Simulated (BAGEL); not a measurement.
# CrCl2O2 (SMILES [O]=[Cr](=[O])([Cl])[Cl]): RI-MP2/def2-SVP (density fitting with qzvpp-jkfit)

Aim: the energy change on altering one bond length of CrCl2O2 at RI-MP2/def2-SVP (density fitting with qzvpp-jkfit), from 2 runs. 

The calculation is run with BAGEL 1.2.2.

2 further runs of the same task are left out: 1 that didn't finish, 1 set aside as unsound or not needed. Runs told in other sessions of the task aren't counted.

## Step 1: Starting point

The species is CrCl2O2 (5 atoms), meant as a singlet with charge 0. SMILES: `[O]=[Cr](=[O])([Cl])[Cl]`. The coordinates come from a PBE0-D4/def2-TZVP relaxation.

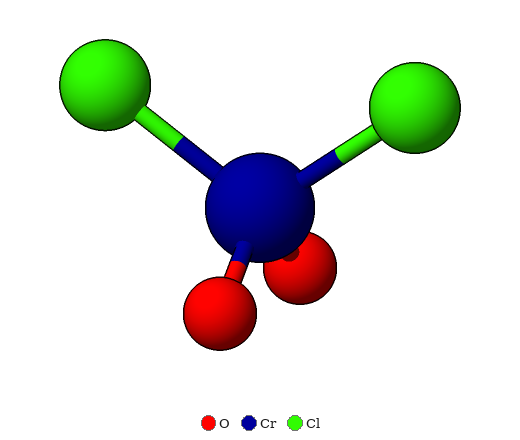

Viewed from a chosen angle; oxygen red, chromium blue, chlorine green.

## Step 2: The energy at RI-MP2/def2-SVP (density fitting with qzvpp-jkfit)

File job.json:

```json
{ "bagel" : [

{
  "title" : "molecule",
  "basis" : "svp",
  "df_basis" : "qzvpp-jkfit",
  "angstrom" : true,
  "geometry" : [
    { "atom" : "O", "xyz" : [       0.374570,      -0.043450,       1.565000 ] },
    { "atom" : "Cr", "xyz" : [       0.078670,      -0.072270,       0.057880 ] },
    { "atom" : "O", "xyz" : [       0.938460,      -1.162700,      -0.599050 ] },
    { "atom" : "Cl", "xyz" : [      -1.956170,      -0.516920,      -0.242370 ] },
    { "atom" : "Cl", "xyz" : [       0.564460,       1.795340,      -0.781470 ] }
  ]
},

{ "title" : "hf" },

{ "title" : "mp2", "ncore" : 17 }

]}
```

Started as:

```bash
$ BAGEL_NUM_THREADS=1 BAGEL job.json > job.out
```

Output:

```text
* using 1 threads per process

  ===============================================================
  ===============================================================

  *** Geometry ***

  { "atom" : "O", "xyz" : [      0.707835,     -0.082109,      2.957421 ] },
  { "atom" : "Cr", "xyz" : [      0.148665,     -0.136571,      0.109377 ] },
  { "atom" : "O", "xyz" : [      1.773432,     -2.197185,     -1.132040 ] },
  { "atom" : "Cl", "xyz" : [     -3.696626,     -0.976837,     -0.458013 ] },
  { "atom" : "Cl", "xyz" : [      1.066675,      3.392701,     -1.476764 ] },

  Number of auxiliary basis functions:      674

  Since a DF basis is specified, we compute 2- and 3-index integrals:
    o Being stored without compression. Storage requirement is 0.049 GB

  Number of basis functions:       95
  Number of electrons      :       74

    * METHOD: MOLECULE                             0.51

  *** RHF ***

  === Nuclear Repulsion ===
   491.5514948779

      * DIIS with orbital gradients will be used.

  === RHF iteration (svp) ===
      0      -2110.24632829          0.03781492           0.19
      1      -2100.75896139          0.12614186           0.19
      2      -2111.20360983          0.00277691           0.19
      3      -2111.21262575          0.00145174           0.18
      4      -2111.21451106          0.00114888           0.19
      5      -2111.21567066          0.00077313           0.20
      6      -2111.21658971          0.00034764           0.19
      7      -2111.21688134          0.00017276           0.19
      8      -2111.21696765          0.00004472           0.19
      9      -2111.21697430          0.00003993           0.20
[... 27 lines of this table left out ...]
     37      -2111.21698742          0.00000003           0.19
     38      -2111.21698742          0.00000003           0.18
     39      -2111.21698742          0.00000001           0.19
     40      -2111.21698742          0.00000001           0.19
    * SCF iteration converged.

    * Permanent dipole moment:
           (    0.170384,    -0.156499,     0.125313) a.u.

    * METHOD: HF                                   8.16

  *** RHF ***

  === Nuclear Repulsion ===
   491.5514948779

      * DIIS with orbital gradients will be used.

  === RHF iteration (svp) ===
      0      -2111.21698742          0.00000001           0.19
    * SCF iteration converged.

    * Permanent dipole moment:
           (    0.170384,    -0.156499,     0.125314) a.u.

  === DF-MP2 calculation ===

    * freezing 17 orbitals
    * 3-index integral transformation done
    * assembly done

      MP2 correlation energy:   -1.4296451027      0.10

      MP2 total energy:       -2112.6466325216

    * METHOD: MP2                                  0.51

  ===============================================================
```

Wall time 9.3 s (1 thread of Arm Neoverse V1, shared host); peak memory 0.2 GiB.

## Step 3: The distorted shape

File input.json:

```json
{ "bagel" : [

{
  "title" : "molecule",
  "basis" : "svp",
  "df_basis" : "qzvpp-jkfit",
  "angstrom" : "true",
  "geometry" : [
    { "atom" : "O", "xyz" : [       0.301690,      -0.323635,       1.690922 ] },
    { "atom" : "Cr", "xyz" : [       0.005790,      -0.352455,       0.183802 ] },
    { "atom" : "O", "xyz" : [       0.865580,      -1.442885,      -0.473128 ] },
    { "atom" : "Cl", "xyz" : [      -2.029050,      -0.797105,      -0.116448 ] },
    { "atom" : "Cl", "xyz" : [       0.564460,       1.795340,      -0.781470 ] }
  ]
},

{ "title" : "hf" },

{ "title" : "mp2", "ncore" : 17 }

]}
```

Started as:

```bash
$ BAGEL_NUM_THREADS=1 BAGEL input.json > input.out
```

Output:

```text
* using 1 threads per process

  ===============================================================
  ===============================================================

  *** Geometry ***

  { "atom" : "O", "xyz" : [      0.570111,     -0.611582,      3.195379 ] },
  { "atom" : "Cr", "xyz" : [      0.010942,     -0.666043,      0.347335 ] },
  { "atom" : "O", "xyz" : [      1.635709,     -2.726657,     -0.894082 ] },
  { "atom" : "Cl", "xyz" : [     -3.834349,     -1.506310,     -0.220055 ] },
  { "atom" : "Cl", "xyz" : [      1.066675,      3.392701,     -1.476764 ] },

  Number of auxiliary basis functions:      674

  Since a DF basis is specified, we compute 2- and 3-index integrals:
    o Being stored without compression. Storage requirement is 0.049 GB

  Number of basis functions:       95
  Number of electrons      :       74

    * METHOD: MOLECULE                             0.52

  *** RHF ***

  === Nuclear Repulsion ===
   470.9137860666

      * DIIS with orbital gradients will be used.

  === RHF iteration (svp) ===
      0      -2110.11292171          0.03938564           0.20
      1      -2099.83529732          0.12607751           0.20
      2      -2111.18252881          0.00282644           0.20
      3      -2111.19351166          0.00112152           0.20
      4      -2111.19568508          0.00079262           0.20
      5      -2111.19673398          0.00066660           0.19
      6      -2111.19748627          0.00055188           0.20
      7      -2111.19850356          0.00010222           0.20
      8      -2111.19854063          0.00008732           0.19
      9      -2111.19857394          0.00008149           0.20
[... 52 lines of this table left out ...]
     62      -2111.19871873          0.00000001           0.19
     63      -2111.19871873          0.00000001           0.19
     64      -2111.19871873          0.00000001           0.19
     65      -2111.19871873          0.00000001           0.19
    * SCF iteration converged.

    * Permanent dipole moment:
           (    0.315943,     0.342438,    -0.094798) a.u.

    * METHOD: HF                                  13.13

  *** RHF ***

  === Nuclear Repulsion ===
   470.9137860666

      * DIIS with orbital gradients will be used.

  === RHF iteration (svp) ===
      0      -2111.19871873          0.00000001           0.19
    * SCF iteration converged.

    * Permanent dipole moment:
           (    0.315944,     0.342437,    -0.094798) a.u.

  === DF-MP2 calculation ===

    * freezing 17 orbitals
    * 3-index integral transformation done
    * assembly done

      MP2 correlation energy:   -1.4361940298      0.11

      MP2 total energy:       -2112.6349127593

    * METHOD: MP2                                  0.50

  ===============================================================
```

It took 14 s on 1 thread of Arm Neoverse V1, shared host; peak memory 0.2 GiB.

## Step 4: Results

Level: RI-MP2/def2-SVP (density fitting with qzvpp-jkfit), 17 core orbitals frozen.

| quantity | value |
| --- | --- |
| first shape: total energy | -2112.64663 Eh |
| first shape: correlation energy (17 core orbitals frozen) | -1429.6 mEh |
| distorted shape: total energy | -2112.63491 Eh |
| distorted shape: correlation energy (17 core orbitals frozen) | -1436.2 mEh |
| energy change with the Cr2–Cl5 bond stretched from 2.104 to 2.420 Å | 0.319 eV |

**Reading.** With the Cr2–Cl5 bond stretched from 2.104 to 2.420 Å the energy rises by 0.32 eV (30.8 kJ/mol). The first shape isn't relaxed at this level, so the change isn't measured from a minimum.
